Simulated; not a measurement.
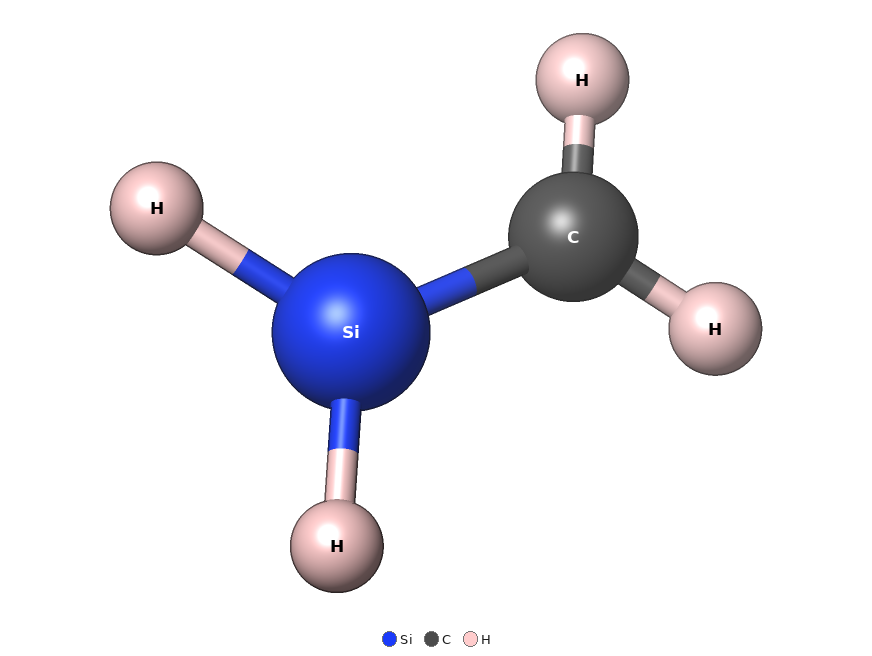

The computed structure is the end point of a PBE0-D4/def2-TZVP optimisation. Method: RKS PBE0-D4/def2-TZVPP.

Computed properties:

The species is CH4Si.
- HOMO energy (Kohn–Sham orbital): −6.62 eV
- LUMO energy (Kohn–Sham orbital): −1.24 eV
- HOMO–LUMO gap: 5.39 eV

Run time: a run of the PBE0-D4/def2-TZVPP calculation behind this (6 atoms in its input) took 0.5 s (wall time) on 4 threads of Arm Neoverse V2. The host was shared, and the program was a development build.
